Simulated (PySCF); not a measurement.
## Two runs on C4H8OSi2

System: C4H8OSi2, SMILES C#C[SiH2]O[SiH2]C=C.
Method of run A: GIAO PBE0/pcSseg-1 NMR shielding, non-relativistic, gas phase (PySCF 2.14.0).

The geometry comes from this level: GFN2-xTB. Text and figures count atoms from 1; the logs count them from 0 in places.

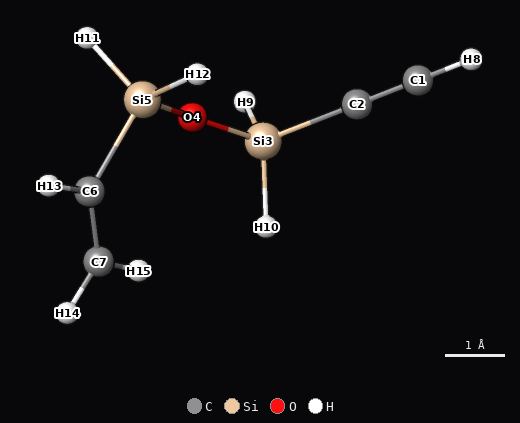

The structure as given in the input (ball-and-stick view, seen at a tilt; atoms are numbered from 1 in the order of the input). Bond lengths as drawn: C–C 1.20 to 1.32 Å, C–H 1.05 to 1.08 Å, C–Si 1.85 to 1.88 Å, H–Si 1.46 to 1.47 Å and O–Si 1.62 Å.

The input, run A:
```
{"job": {"kind": "nmr", "xc": "PBE0", "basis": "pcSseg-1"}, "charge": 0, "multiplicity": 1}
C      3.723537     0.192789     0.925519
C      2.626473    -0.277650     1.067495
Si     0.933648    -1.000697     1.280441
O      0.107019    -0.835648    -0.102983
Si    -0.470782    -0.234635    -1.492003
C     -2.053106     0.725270    -1.147070
C     -2.536161     0.996696     0.055365
H      4.684468     0.603908     0.800847
H      1.017627    -2.442695     1.507867
H      0.224079    -0.256109     2.323701
H     -0.732193    -1.411778    -2.322161
H      0.549223     0.647255    -2.064578
H     -2.599795     1.082202    -2.012382
H     -3.447402     1.556071     0.210148
H     -2.031050     0.663013     0.947880
```

The first line tells a small driver script what to run in PySCF; the rest is the geometry in Å.

Launched with:
```bash
OMP_NUM_THREADS=1 python <driver script> task.json out
```

Hardware: 1 CPU thread, shared host.

Output (run A):
```
coarse grid: 13640 points
cycle   1  E = -810.6804124187  dE =  7.197e-01  |g| = 8.350e-01  |ddm| = 3.631e+00
cycle   2  E = -810.5058485407  dE =  1.746e-01  |g| = 1.267e+00  |ddm| = 1.706e+00
cycle   3  E = -810.8094703396  dE = -3.036e-01  |g| = 1.560e-01  |ddm| = 1.171e+00
cycle   4  E = -810.8143827749  dE = -4.912e-03  |g| = 5.054e-02  |ddm| = 1.623e-01
cycle   5  E = -810.8147000112  dE = -3.172e-04  |g| = 3.838e-02  |ddm| = 5.704e-02
cycle   6  E = -810.8150655092  dE = -3.655e-04  |g| = 3.509e-03  |ddm| = 2.554e-02
cycle   7  E = -810.8150682370  dE = -2.728e-06  |g| = 1.363e-03  |ddm| = 4.271e-03
final grid: 122872 points
cycle   8  E = -810.8680780581  dE = -1.818e-05  |g| = 9.488e-03  |ddm| = 2.471e-02
cycle   9  E = -810.8680585484  dE =  1.951e-05  |g| = 1.389e-02  |ddm| = 1.679e-02
cycle  10  E = -810.8680964963  dE = -3.795e-05  |g| = 1.428e-03  |ddm| = 1.008e-02
cycle  11  E = -810.8680969430  dE = -4.468e-07  |g| = 2.311e-04  |ddm| = 1.218e-03
cycle  12  E = -810.8680969497  dE = -6.701e-09  |g| = 1.719e-04  |ddm| = 2.931e-04
cycle  13  E = -810.8680969570  dE = -7.253e-09  |g| = 3.529e-05  |ddm| = 1.298e-04
cycle  14  E = -810.8680969572  dE = -2.394e-10  |g| = 1.537e-05  |ddm| = 3.672e-05
converged SCF energy = -810.8680969572

GIAO shielding tensors (ppm)
atom      isotropic    diamagn.    paramagn.     s11        s22        s33       span
  0 C       84.165     260.794    -176.630      0.868      5.290    246.335    245.467
  1 C       98.105     260.253    -162.149     -0.931      6.581    288.664    289.595
  2 Si     403.635     880.100    -476.466    362.681    390.832    457.392     94.711
  3 O      317.592     400.139     -82.546    251.350    328.436    372.992    121.642
  4 Si     385.073     881.488    -496.414    343.135    372.191    439.894     96.760
  5 C       43.821     263.287    -219.466    -69.761     35.652    165.571    235.332
  6 C       44.803     255.178    -210.375    -82.543     44.255    172.698    255.241
  7 H       29.690      33.166      -3.476     24.837     24.893     39.341     14.505
  8 H       26.455      27.779      -1.323     22.915     24.881     31.570      8.655
  9 H       26.337      29.908      -3.571     22.439     25.585     30.985      8.546
 10 H       26.405      29.383      -2.977     22.664     24.944     31.608      8.944
 11 H       26.265      30.938      -4.673     22.634     25.571     30.591      7.957
 12 H       25.494      29.037      -3.543     23.923     25.577     26.983      3.060
 13 H       25.117      28.234      -3.117     22.437     24.738     28.176      5.740
 14 H       25.388      34.349      -8.961     22.716     24.192     29.255      6.539
```

For run B the input was changed thus:
```diff
+"pop": true
+"scf": {"aux": "def2-qzvpp-jkfit"
+"guess": "huckel"}
```

Predict how the results change.

The total energy of run B is 0.03 kcal/mol lower, which measures the change of settings and not a stability. No shielding changes by as much as 0.05 ppm. The number of SCF iterations is the same.

Output (run B):
```
final grid: 122872 points
cycle   1  E = -806.7519405283  dE =  1.692e+00  |g| = 3.669e+00  |ddm| = 4.782e+00
cycle   2  E = -777.9558482463  dE =  2.880e+01  |g| = 7.645e+00  |ddm| = 1.838e+01
cycle   3  E = -810.0578406275  dE = -3.210e+01  |g| = 1.907e+00  |ddm| = 1.817e+01
cycle   4  E = -810.3817784569  dE = -3.239e-01  |g| = 1.260e+00  |ddm| = 2.552e+00
cycle   5  E = -810.8057339702  dE = -4.240e-01  |g| = 4.810e-01  |ddm| = 1.304e+00
cycle   6  E = -810.8548627741  dE = -4.913e-02  |g| = 2.299e-01  |ddm| = 5.074e-01
cycle   7  E = -810.8661947732  dE = -1.133e-02  |g| = 8.668e-02  |ddm| = 2.258e-01
cycle   8  E = -810.8680387965  dE = -1.844e-03  |g| = 2.097e-02  |ddm| = 8.862e-02
cycle   9  E = -810.8681230704  dE = -8.427e-05  |g| = 8.720e-03  |ddm| = 2.105e-02
cycle  10  E = -810.8681419854  dE = -1.891e-05  |g| = 2.040e-03  |ddm| = 7.798e-03
cycle  11  E = -810.8681428578  dE = -8.724e-07  |g| = 5.662e-04  |ddm| = 2.140e-03
cycle  12  E = -810.8681429346  dE = -7.682e-08  |g| = 9.265e-05  |ddm| = 5.908e-04
cycle  13  E = -810.8681429365  dE = -1.837e-09  |g| = 3.006e-05  |ddm| = 1.163e-04
cycle  14  E = -810.8681429367  dE = -1.953e-10  |g| = 1.504e-05  |ddm| = 3.367e-05
converged SCF energy = -810.8681429367

GIAO shielding tensors (ppm)
atom      isotropic    diamagn.    paramagn.     s11        s22        s33       span
  0 C       84.164     260.794    -176.630      0.868      5.290    246.335    245.467
  1 C       98.105     260.253    -162.149     -0.931      6.581    288.664    289.595
  2 Si     403.634     880.100    -476.466    362.681    390.831    457.391     94.711
  3 O      317.591     400.139     -82.548    251.352    328.434    372.987    121.636
  4 Si     385.073     881.488    -496.414    343.134    372.191    439.895     96.761
  5 C       43.822     263.286    -219.465    -69.761     35.652    165.573    235.334
  6 C       44.803     255.178    -210.375    -82.543     44.257    172.695    255.238
  7 H       29.690      33.166      -3.476     24.837     24.893     39.341     14.505
  8 H       26.455      27.779      -1.323     22.915     24.881     31.570      8.655
  9 H       26.337      29.908      -3.571     22.439     25.585     30.985      8.546
 10 H       26.406      29.383      -2.977     22.665     24.944     31.608      8.943
 11 H       26.265      30.938      -4.673     22.634     25.571     30.591      7.957
 12 H       25.494      29.037      -3.543     23.923     25.576     26.983      3.060
 13 H       25.117      28.234      -3.117     22.437     24.738     28.176      5.740
 14 H       25.388      34.349      -8.961     22.716     24.191     29.255      6.539
```

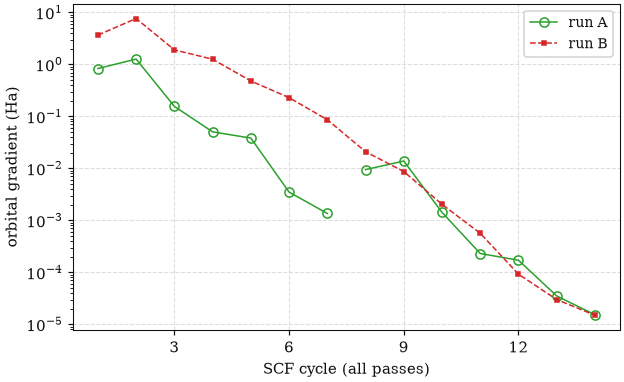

Convergence of the two runs: orbital gradient against the SCF cycle. A break in a curve parts two SCF passes (coarse and final grid). Run A takes 14 cycles in all, and run B takes 14.

The two runs side by side:

| quantity | run A | run B |
| --- | --- | --- |
| outcome | converged | converged |
| total energy (hartree) | −810.868097 | −810.868143 |
| HOMO (eV) | −7.96 | −7.96 |
| LUMO (eV) | −0.44 | −0.43 |
| dipole moment (D) | 0.69 | 0.69 |
| shielding of C1 (ppm) | 84.2 | 84.2 |
| shielding of C2 (ppm) | 98.1 | 98.1 |
| shielding of Si3 (ppm) | 403.6 | 403.6 |
| shielding of O4 (ppm) | 317.6 | 317.6 |
| shielding of C6 (ppm) | 43.8 | 43.8 |
| shielding of H13 (ppm) | 25.5 | 25.5 |
| shielding of H14 (ppm) | 25.1 | 25.1 |
| SCF iterations | 14 | 14 |
| basis functions | 173 | 173 |
| wall time (shared host) | 57 s | 63 s |

Hardware for the timed runs behind this: one thread of Intel Xeon at 2.5 GHz. The machines were shared with other jobs.
